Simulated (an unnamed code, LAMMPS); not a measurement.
# Glassy 48SiO2-22Al2O3-15ZnO-15BaO (mol %) (126 atoms): cost and accuracy of settings, part 2 of 3

Aim: see how far forces, energy, pressure and gap of glassy 48SiO2-22Al2O3-15ZnO-15BaO (mol %) (126 atoms) move when the settings change, and what each change costs. A setting counts as converged where the r.m.s. difference of forces stays under 1 % of the r.m.s. force.

unnamed code; Kohn-Sham DFT, PBE, PAW (set soft_2), plane waves.

The cell: 19 Si, 18 Al, 6 Zn, 6 Ba and 77 O. The quench rate of 10 K/ps is many orders above laboratory rates. The starting topology of bonds comes from the classical model. Only the Γ point is sampled in the main run, in a cell whose shortest periodic width is 12 Å. No spin–orbit coupling is included.

So far. Step 3 (Plane-wave single point): The r.m.s. force component of 0.82 eV/Å and the pressure of 7.9 GPa set the scale for the differences below.

## (4) Functional HSE06

HSE06 mixes in a quarter of exact exchange at short range, which counters self-interaction, at a higher cost.

This step: Kohn-Sham DFT, HSE06, PAW (set soft_2), plane waves (unnamed code).

Input file input.yaml:

```yaml
crystal:
  lattice:
    - [11.81727, 0.0, 0.0]
    - [0.0, 11.81727, 0.0]
    - [0.0, 0.0, 11.81727]
  atoms:
    [... the 126 atom lines of step 3 ...]
kpoints:
  mp_grid: { grid: [1, 1, 1] }
hamiltonian:
  xc: hse06
scf:
  occupations: { method: fermi_dirac, width: 0.025 }
output:
  forces: true
  stress: true
  populations: true
  dos:
    method: { smearing: { sigma: 0.08 } }
    de: 0.1
    projected: { site_lists: { Al: [Al], Ba: [Ba], O: [O], Si: [Si], Zn: [Zn] } }
  eigenvalues: true
```

Started as:

```sh
dft run input.yaml --threads 8 --pin off --max-ram 15872MiB --backend cpu --events-out ev --progress --plain --runs-dir out
```

The log of the run:

```text
Warning: output.stress: scf.convergence.dr2_threshold = 1e-7 eV (the SCF's general default) is looser than the 1.6e-9 eV advised for a printed stress (1e-10 eV for each atom of the cell: 126, of which 16 are counted). What an SCF threshold leaves in a stress goes as its square root, and in the free energy as the threshold itself, and one threshold admits the most on a small cell: [...]
Warning: output.stress: scf.exx.energy_threshold = 1e-6 eV is looser than the 1.6e-7 eV advised for a stress under a hybrid functional (1e-8 eV for each atom of the cell: 126, of which 16 are counted). Every SCF of the exchange loop can meet its threshold on dr2 while the loop round them stops early: [...]
[...]
Crystal: 126 atoms, lattice volume = 1650.257 Å³
Basis set: ecut = 420 eV, 32231 PW (Γ), exchange–correlation on 160×160×160 points (8 copies of the dense FFT grid, shifted against one another)
Bands: 488, of which v1, the nominal top of the filled ones, is band 362 counted from 1 (361 counted from 0)
Symmetry: 1 space group operations
[...]
k-points: 1
[...]
SCF iter   1: F=—  HF=-121203.137203 eV  |F-HF|=—  |Δ(HF+E_count)|=         —  Δρ=2.24e-3  dr2=1.17e-1  ethr=1.77e-3  ⟨swp⟩=14.0  Hψ=3648  notcnv=0  reapply=1
[...]
SCF iter   4: F=-121203.208135 eV  HF=-121203.208292 eV  |F-HF|=1.58e-4  |Δ(HF+E_count)|=   4.24e-3  Δρ=2.96e-4  dr2=1.02e-3  ethr=4.43e-7  ⟨swp⟩=7.0  Hψ=1205  notcnv=0  defer=1
SCF 1 stopped early in 4 iterations: F = -121203.208135 eV  dr2 = 1.02e-3
[...]
Exchange kernel: α = 0.2500, screened, ω = 0.2079 Å⁻¹, Wigner–Seitz truncation, v(0) = 974.3100 eV·Å³, q-mesh 1×1×1, nearest image of the exchange supercell L = 11.82 Å, pair-density grid 60×60×60, without the augmentation charges, whose exchange is taken in its separable form (sized by the pseudopotential files, [...]
Frozen-core exchange: fock
SCF iter   1: F=—  HF=-121243.969959 eV  |F-HF|=—  |Δ(HF+E_count)|=         —  Δρ=9.95e-3  dr2=1.13e0  ethr=1.41e-6  ⟨swp⟩=20.0  Hψ=3168  notcnv=15
[...]
SCF iter   6: F=—  HF=-121243.828154 eV  |F-HF|=—  |Δ(HF+E_count)|=   7.97e-3  Δρ=3.88e-4  dr2=1.68e-3  ethr=8.79e-8  ⟨swp⟩=10.0  Hψ=1701  notcnv=0  defer=8
SCF iter   7: F=-121243.827494 eV  HF=-121243.827519 eV  |F-HF|=2.54e-5  |Δ(HF+E_count)|=   6.35e-4  Δρ=5.88e-5  dr2=6.12e-5  ethr=8.79e-8  ⟨swp⟩=4.0  Hψ=1274  notcnv=0
SCF 2 stopped early in 7 iterations: F = -121243.827494 eV  dr2 = 6.12e-5
  Residual-converged pass: ⟨swp⟩=4.0  Hψ=1478  notcnv=0  max |occ|·‖R‖ = 4.3e-6 eV (tolerance 6.7e-6 eV)  dr2=6.21e-5  dr2_onsite=6.74e-6  max |Δocc| = 0.0e0
[...]
hybrid outer 1: dexx = +2.914e-1 eV, tail = 5.17e-4 eV
[...]
Frozen-core exchange: fock
SCF iter   1: F=—  HF=-121243.821604 eV  |F-HF|=—  |Δ(HF+E_count)|=         —  Δρ=4.82e-5  dr2=3.48e-5  ethr=3.57e-7  ⟨swp⟩=20.0  Hψ=1696  notcnv=9
[...]
SCF iter   5: F=—  HF=-121243.821616 eV  |F-HF|=—  |Δ(HF+E_count)|=   2.00e-7  Δρ=2.62e-6  dr2=8.68e-8  ethr=7.66e-12  ⟨swp⟩=6.0  Hψ=1531  notcnv=0  defer=39
SCF iter   6: F=-121243.821616 eV  HF=-121243.821616 eV  |F-HF|=2.79e-9  |Δ(HF+E_count)|=   1.45e-8  Δρ=4.65e-7  dr2=2.93e-9  ethr=7.66e-12  ⟨swp⟩=8.0  Hψ=1249  notcnv=0  defer=25
SCF 3 converged in 6 iterations: F = -121243.821616 eV  dr2 = 2.93e-9
[...]
hybrid outer 2: dexx = +6.037e-6 eV, tail = 6.78e-8 eV, Δε = 4.55e-3 eV (about 6.92e-5 eV left of the loop's levels), ΔF = 9.69e-3 eV/Å (tail 8.13e-4)
hybrid SCF converged: 2 outer / 13 inner (+4 warm-up), last move |dexx| = 6.04e-6 eV, tail = 6.78e-8 eV
Stability not checked: this state was not tested for a lower state beside it, because the functional holds exact exchange (a hybrid, or Hartree-Fock), whose exchange loop this test does not read (fock_operator; see scf.lower_state_search)
Free energy (F): -121243.821615 eV
Frozen-core exchange: fock
[...]
Internal energy: -121243.821615 eV  (E = F + TS)
E sigma→0 (E₀):  -121243.821615 eV
Fermi energy:    6.425912 eV
[...]
Σ components = -121243.821615   (vs F -121243.821615, Δ=0.00e0)
--- Forces (eV/Å), atoms counted from 1 ---
  atom   1  Si     0.44241596     0.50788463     1.59030994
  atom   2  Si     0.04189127     0.01062735    -0.74661294
  atom   3  Si    -0.89069955     1.00470676    -0.18990704
  atom   4  Si     0.48285535     0.09776962    -0.44622409
[...]
atom 126  O     -0.95914766     1.33693642     0.01391140
  max |Σ_I F_I| component: 5.29e-4 eV/Å
--- Stress (GPa, compression-positive) ---
        3.226532       0.213204       0.020439
        0.213201       4.236379      -0.260606
        0.020444      -0.260614       2.709889
  P = ⅓ Tr σ = 3.3909 GPa (33.909 kbar)
--- Band table (eV) ---
[...]
--- Löwdin populations: 126 sites ---
  site symbol       q [e]
     0     Si      2.2045
     1     Si      2.2317
     2     Si      2.2151
[...]
125      O      6.8680
  spilling = 0.011195 (of n_electrons = 724.000000)
```

It took 20 min on 8 threads of Arm Neoverse N1, shared host; peak memory 6.8 GiB; 87 min of CPU time.

The program notes that the exchange threshold is loose for the stress and the SCF threshold is loose for the stress.

Forces differ from the reference by 154 meV/Å r.m.s., 19 % of their size; the pressure by -4.5 GPa and the gap by +1.7 eV. It took 20 min and 17 cycles; the reference's time can't be set against it, since the two runs asked for unlike analyses.

The run gave:

```
free energy                                      : -121243.8216 eV
free energy per atom                             : -962.2526 eV/atom
SCF cycles                                       : 17
pressure                                         : 3.391 GPa
r.m.s. force component                           : 0.7291 eV/Å
longest force                                    : 2.865 eV/Å
Fermi energy                                     : 6.426 eV
gap (highest filled to lowest empty level) : 5.088 eV
spilling of the projection                       : 0.0112
```

Length of the force by element:

| element | coordination | atoms | mean length of the force (eV/Å) | spread | least | most |
| --- | --- | --- | --- | --- | --- | --- |
| Al | all | 18 | 0.933 | 0.385 | 0.235 | 1.63 |
| Ba | all | 6 | 0.432 | 0.167 | 0.145 | 0.641 |
| O | all | 77 | 1.12 | 0.485 | 0.115 | 2.41 |
| Si | all | 19 | 1.63 | 0.578 | 0.665 | 2.86 |
| Zn | all | 6 | 1.20 | 0.503 | 0.310 | 1.92 |

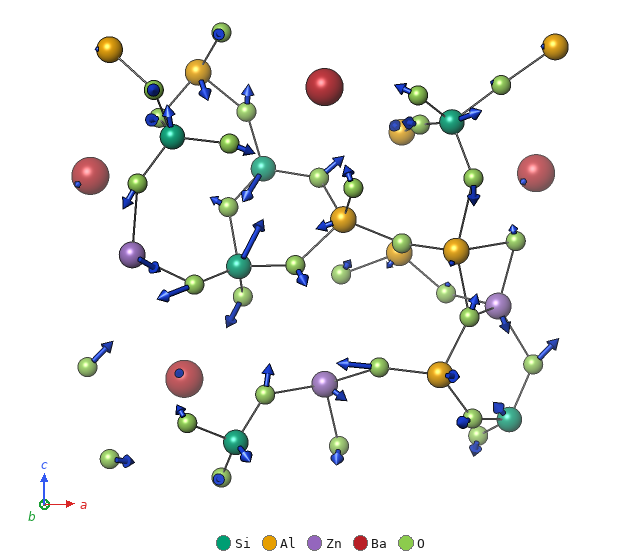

Forces as arrows; the longest in the cell is 2.86 eV/Å. Drawn is a slice 4 Å thick, seen along the normal of the ac plane.

Löwdin charges by element (they lack the spilled electrons, 0.064 e an atom on average):

| element | coordination | atoms | mean charge (e) | spread | least | most |
| --- | --- | --- | --- | --- | --- | --- |
| Al | all | 18 | 1.35 | 0.039 | 1.29 | 1.42 |
| Ba | all | 6 | 1.91 | 0.0211 | 1.90 | 1.96 |
| O | all | 77 | -0.919 | 0.0719 | -1.15 | -0.808 |
| Si | all | 19 | 1.77 | 0.0279 | 1.73 | 1.84 |
| Zn | all | 6 | 1.56 | 0.0195 | 1.54 | 1.59 |

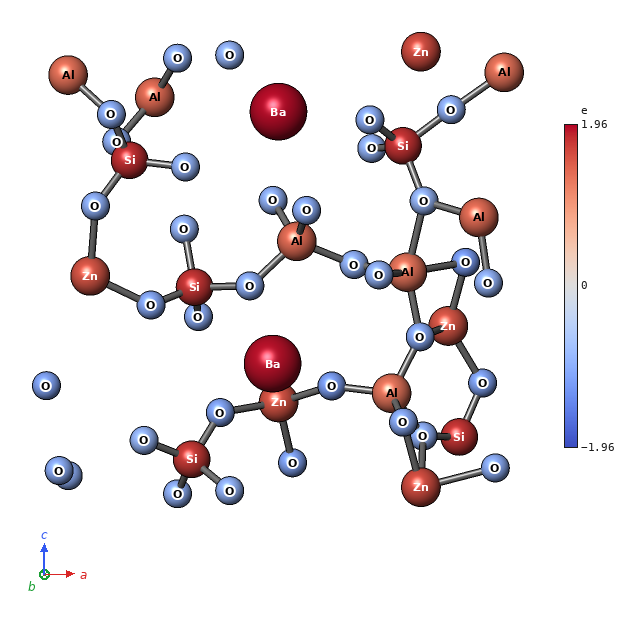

Atoms coloured by Löwdin charge. Drawn is a slice 4 Å thick, seen along the normal of the ac plane. Bonds to atoms that aren't drawn are left out.

States in the cell by windows of 1 eV, zero at the Fermi level; the larger projections on atomic orbitals stand beside the total:

| from (eV) | to (eV) | total | O p | Zn d | Ba p |
| --- | --- | --- | --- | --- | --- |
| -18 | -16 | 0.0 | 0.0 | 0.0 | 0.0 |
| -16 | -15 | 6.0 | 0.1 | 0.0 | 5.8 |
| -15 | -14 | 11.1 | 0.3 | 0.0 | 10.6 |
| -14 | -13 | 20.9 | 2.1 | 0.0 | 17.8 |
| -13 | -12 | 3.5 | 2.4 | 0.0 | 0.0 |
| -12 | -11 | 11.9 | 8.2 | 0.2 | 0.0 |
| -11 | -10 | 20.2 | 13.9 | 1.3 | 0.1 |
| -10 | -9 | 45.6 | 24.5 | 14.1 | 0.1 |
| -9 | -8 | 72.4 | 34.4 | 29.2 | 0.1 |
| -8 | -7 | 59.2 | 42.9 | 6.7 | 0.2 |
| -7 | -6 | 64.2 | 53.2 | 2.8 | 0.2 |
| -6 | -5 | 79.5 | 71.2 | 1.9 | 0.3 |
| -5 | -4 | 86.0 | 79.7 | 1.5 | 0.2 |
| -4 | -3 | 63.3 | 59.3 | 1.4 | 0.1 |
| -3 | -2 | 14.1 | 13.2 | 0.4 | 0.0 |
| -2 | 2 | 0.0 | 0.0 | 0.0 | 0.0 |
| 2 | 3 | 2.0 | 0.1 | 0.0 | 0.0 |
| 3 | 4 | 9.4 | 0.5 | 0.0 | 0.0 |
| 4 | 5 | 31.1 | 1.8 | 0.0 | 0.0 |

The curve was stored every 0.100 eV, coarse against its broadening of 0.08 eV, so these counts are rough.

Between -26 and -18 eV lie 154 more states.

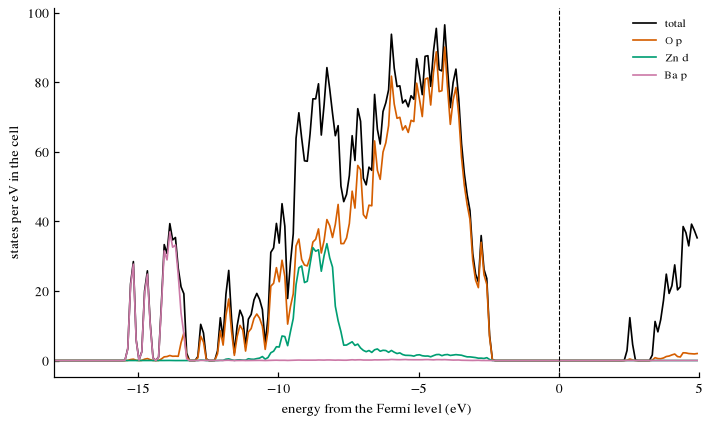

Total and projected density of states, with the broadening of the input.

The levels nearest the highest filled one (over half full), pooled over k-points and spins:

| level less the highest filled one (eV) | occupation |
| --- | --- |
| -0.358 | 2 |
| -0.231 | 2 |
| -0.204 | 2 |
| -0.176 | 2 |
| -0.0543 | 2 |
| 0 | 2 |
| 5.09 | 0 |
| 6.01 | 0 |
| 6.21 | 0 |
| 6.34 | 0 |
| 6.39 | 0 |
| 6.51 | 0 |

## (5) Cutoff 500 eV

A higher cutoff tests whether the basis of the reference is converged. It goes from 420 to 500 eV.

This step: Kohn-Sham DFT, PBE, PAW (set soft_2), plane waves (unnamed code).

input.yaml, as its differences from that of step 4:

```diff
@@ -10,3 +10,3 @@
 hamiltonian:
-  xc: hse06
+  xc: pbe
 scf:
@@ -16,3 +16,3 @@
   stress: true
-  populations: true
+  populations: intrinsic
   dos:
@@ -22 +22,3 @@
   eigenvalues: true
+basis:
+  ecutwfc: "500 eV"
```

The log of the run:

```text
[...]
Crystal: 126 atoms, lattice volume = 1650.257 Å³
Basis set: ecut = 500 eV, 41923 PW (Γ), exchange–correlation on 180×180×180 points (8 copies of the dense FFT grid, shifted against one another)
Bands: 488, of which v1, the nominal top of the filled ones, is band 362 counted from 1 (361 counted from 0)
Symmetry: 1 space group operations
[...]
k-points: 1
[...]
SCF iter   1: F=—  HF=-121203.697118 eV  |F-HF|=—  |Δ(HF+E_count)|=         —  Δρ=2.22e-3  dr2=1.13e-1  ethr=1.77e-3  ⟨swp⟩=6.0  Hψ=2164  notcnv=0  defer=103
[...]
SCF iter   9: F=—  HF=-121203.689072 eV  |F-HF|=—  |Δ(HF+E_count)|=   7.65e-7  Δρ=3.55e-6  dr2=2.38e-7  ethr=2.29e-10  ⟨swp⟩=2.0  Hψ=664  notcnv=0  defer=120
SCF iter  10: F=-121203.689072 eV  HF=-121203.689072 eV  |F-HF|=3.31e-8  |Δ(HF+E_count)|=   1.28e-7  Δρ=2.21e-6  dr2=7.05e-8  ethr=1.38e-11  ⟨swp⟩=19.0  Hψ=4017  notcnv=0
SCF 1 converged in 10 iterations: F = -121203.689072 eV  dr2 = 7.05e-8
[...]
SCF converged after 10 iterations
Free energy (F): -121203.689072 eV
[...]
Internal energy: -121203.689072 eV  (E = F + TS)
E sigma→0 (E₀):  -121203.689072 eV
Fermi energy:    6.819071 eV
[...]
Σ components = -121203.689072   (vs F -121203.689072, Δ=0.00e0)
--- Forces (eV/Å), atoms counted from 1 ---
  atom   1  Si     0.36961544     0.38311353     1.46326493
  atom   2  Si     0.06306876     0.06991064    -0.65196733
  atom   3  Si    -0.87356043     1.01723454    -0.14920108
  atom   4  Si     0.37329516     0.15042881    -0.26656638
[...]
atom 126  O     -1.28038720     1.73746452    -0.02692296
  max |Σ_I F_I| component: 1.14e-4 eV/Å
--- Stress (GPa, compression-positive) ---
        7.737672       0.124550       0.098347
        0.124547       8.831030      -0.334976
        0.098353      -0.334983       7.196170
  P = ⅓ Tr σ = 7.9216 GPa (79.216 kbar)
--- Band table (eV) ---
[...]
--- intrinsic populations: 126 sites ---
  site symbol       q [e]
     0     Si      2.2795
     1     Si      2.3116
     2     Si      2.2949
[...]
125      O      6.9304
  spilling = 0.000000 (of n_electrons = 724.000000)
```

It took 57 s on 8 threads; peak memory 3.2 GiB; 6.1 min of CPU time.

Forces differ from the reference by 0.78 meV/Å r.m.s., 0.095 % of their size, well within a tolerance of 1 %; the energy by -3.3 meV/atom.

## (6) Support functions low

With localised support functions most steps grow linearly with size, though the diagonalisation grows faster unless the density matrix is cut; this run measures error and cost at this size.

This step: Kohn-Sham DFT, PBE, PAW (set soft_2), localised support functions (low) (unnamed code).

input.yaml, the sections that differ from step 5:

```yaml
scf:
  occupations: { method: fermi_dirac, width: 0.025 }
  eigensolver: { kind: { support_functions: { accuracy: low } } }
  max_iter: 150
output:
  forces: true
  stress: true
  populations: true
  dos:
    method: { smearing: { sigma: 0.08 } }
    de: 0.1
    projected: { site_lists: { Al: [Al], Ba: [Ba], O: [O], Si: [Si], Zn: [Zn] } }
  eigenvalues: true
# crystal, kpoints, hamiltonian: as in step 5
# basis: removed
```

The log of the run:

```text
Warning: scf.eigensolver.kind.support_functions: disabling space-group detection — the functions' gradient is summed over unrotated k-points, so no spatial operation reduces the k-mesh or symmetrises the density; time reversal is kept, so that k and −k are solved as one point where they differ and the mesh holds both, and exact exchange and, on two spinor components, a DFT+U term hold to it where the run has them: [...]
settings of this run that can trade accuracy for cost: scf.eigensolver.kind.support_functions; scf.eigensolver.kind.support_functions.accuracy: low [...]
[...]
Crystal: 126 atoms, lattice volume = 1650.257 Å³
Basis set: ecut = 420 eV, 32231 PW (Γ), exchange–correlation on 180×180×180 points (8 copies of the dense FFT grid, shifted against one another)
Bands: 435, of which v1, the nominal top of the filled ones, is band 362 counted from 1 (361 counted from 0)
Symmetry: 1 space group operations
k-points: 1
[...]
SCF iter   1: F=—  HF=-121184.858673 eV  |F-HF|=—  |Δ(HF+E_count)|=         —  Δρ=1.14e-1  dr2=2.13e2  ethr=1.00e-1
[...]
SCF iter  16: F=—  HF=-121203.829367 eV  |F-HF|=—  |Δ(HF+E_count)|=   4.21e-3  Δρ=3.36e-5  dr2=1.37e-5  ethr=6.69e-9  κ⁻¹=3.0e-4(r=7)
SCF iter  17: F=-121203.832784 eV  HF=-121203.832791 eV  |F-HF|=7.13e-6  |Δ(HF+E_count)|=   3.42e-3  Δρ=1.62e-5  dr2=4.39e-6  ethr=1.89e-9
SCF 1 converged in 17 iterations: F = -121203.885574 eV  dr2 = 4.39e-6
[...]
output.dos: on the support functions the solved levels are converged up to 5.398 eV from the Fermi level, so that the curves end at 4.857 eV, below the run's highest bands: a larger scf.n_extra_bands or scf.max_iter (beside forces or a stress its default or more) can extend them
SCF converged after 17 iterations
[...]
Free energy (F): -121203.885574 eV
[...]
Internal energy: -121203.885574 eV  (E = F + TS)
E sigma→0 (E₀):  -121203.885574 eV
Fermi energy:    6.818958 eV
[...]
Σ components = -121203.885574   (vs F -121203.885574, Δ=0.00e0)
--- Forces (eV/Å), atoms counted from 1 ---
  atom   1  Si     0.37052636     0.38394956     1.46344584
  atom   2  Si     0.06364015     0.06941039    -0.65244269
  atom   3  Si    -0.87394546     1.01836635    -0.14920646
  atom   4  Si     0.37245263     0.15008776    -0.26714888
[...]
atom 126  O     -1.27995165     1.73651871    -0.02612444
  max |Σ_I F_I| component: 1.77e-3 eV/Å
--- Stress (GPa, compression-positive) ---
        7.732286       0.124795       0.099281
        0.124792       8.826178      -0.334325
        0.099285      -0.334333       7.190887
  P = ⅓ Tr σ = 7.9165 GPa (79.165 kbar)
--- Band table (eV) ---
[...]
--- Löwdin populations: 126 sites ---
  site symbol       q [e]
     0     Si      2.2645
     1     Si      2.2956
     2     Si      2.2779
[...]
125      O      6.8363
  spilling = 0.011291 (of n_electrons = 724.000000)
[...]
```

It took 4.7 min on 8 threads; peak memory 4.6 GiB; 36 min of CPU time.

The program notes that the band table was not solved further than the SCF left it and it switched symmetry off.

Keys that differ from the reference: support_functions.accuracy = "low" and scf.max_iter = 150.

Forces differ from the reference by 0.90 meV/Å r.m.s., 0.11 % of their size, well within a tolerance of 1 %; the energy by -4.9 meV/atom. It took 4.7 min and 17 cycles; the reference's time can't be set against it, since the two runs asked for unlike analyses.

## (7) K-mesh 2×2×2

Large cells are often run on few k-points; this run checks whether the reference had enough.

This step: Kohn-Sham DFT, PBE, PAW (set soft_2), plane waves (unnamed code).

input.yaml, the sections that differ from step 6:

```yaml
kpoints:
  mp_grid: { grid: [2, 2, 2] }
scf:
  occupations: { method: fermi_dirac, width: 0.025 }
output:
  forces: true
  stress: true
  populations: true
  dos:
    method: { smearing: { sigma: 0.1 } }
    de: 0.1
    projected: { site_lists: { Al: [Al], Ba: [Ba], O: [O], Si: [Si], Zn: [Zn] } }
  eigenvalues: true
# crystal, hamiltonian: as in step 6
```

The log of the run:

```text
[...]
Crystal: 126 atoms, lattice volume = 1650.257 Å³
Basis set: ecut = 420 eV, 32231 PW (Γ), exchange–correlation on 160×160×160 points (8 copies of the dense FFT grid, shifted against one another)
Bands: 488, of which v1, the nominal top of the filled ones, is band 362 counted from 1 (361 counted from 0)
Symmetry: 1 space group operations
[...]
k-points: 8
[...]
SCF iter   1: F=—  HF=-121203.342415 eV  |F-HF|=—  |Δ(HF+E_count)|=         —  Δρ=2.02e-3  dr2=1.12e-1  ethr=1.77e-3  ⟨swp⟩=6.2  Hψ=17685  notcnv=0  defer=762
[...]
SCF iter   9: F=—  HF=-121203.338942 eV  |F-HF|=—  |Δ(HF+E_count)|=   6.82e-7  Δρ=3.13e-6  dr2=1.65e-7  ethr=2.25e-10  ⟨swp⟩=2.0  Hψ=5192  notcnv=0  defer=952
SCF iter  10: F=-121203.338942 eV  HF=-121203.338942 eV  |F-HF|=5.06e-9  |Δ(HF+E_count)|=   8.14e-8  Δρ=1.84e-6  dr2=5.03e-8  ethr=1.38e-11  ⟨swp⟩=18.8  Hψ=29067  notcnv=0
SCF 1 converged in 10 iterations: F = -121203.338942 eV  dr2 = 5.03e-8
[...]
SCF converged after 10 iterations
Free energy (F): -121203.338942 eV
[...]
Internal energy: -121203.338942 eV  (E = F + TS)
E sigma→0 (E₀):  -121203.338942 eV
Fermi energy:    6.842156 eV
[...]
Σ components = -121203.338942   (vs F -121203.338942, Δ=0.00e0)
--- Forces (eV/Å), atoms counted from 1 ---
  atom   1  Si     0.36689730     0.38413994     1.46389642
  atom   2  Si     0.05852640     0.06821581    -0.65015963
  atom   3  Si    -0.87576158     1.01442375    -0.14844137
  atom   4  Si     0.37336878     0.15183914    -0.26523990
[...]
atom 126  O     -1.28017226     1.73799839    -0.02775557
  max |Σ_I F_I| component: 2.05e-4 eV/Å
--- Stress (GPa, compression-positive) ---
        7.727389       0.124697       0.098214
        0.124694       8.825753      -0.334272
        0.098220      -0.334279       7.191246
  P = ⅓ Tr σ = 7.9148 GPa (79.148 kbar)
--- Band table (eV; the first three rows and the last of 8) ---
[...]
--- Löwdin populations: 126 sites ---
  site symbol       q [e]
     0     Si      2.2639
     1     Si      2.2950
     2     Si      2.2778
[...]
125      O      6.8367
  spilling = 0.011253 (of n_electrons = 724.000000)
```

Elapsed: 8 min, on 8 threads; peak memory 12 GiB; 49 min of CPU time.

The program notes that it cut back its work space to fit the memory limit.

Forces differ from the reference by 1.9 meV/Å r.m.s., 0.23 % of their size, well within a tolerance of 1 %; the energy by -0.55 meV/atom. It took 8 min and 10 cycles; the reference's time can't be set against it, since the two runs asked for unlike analyses.

(Continued in part 3 of 3.)

[Logs are printed without paths, hosts, clocks, repeated set-up lines and the standing remarks that a program may print on its own settings, such as how far it seeks lower states.]

[Hosts, paths, dates, database ids (printed as entryN), source tags and the programs' standing remarks are cut or masked in the printed files.]
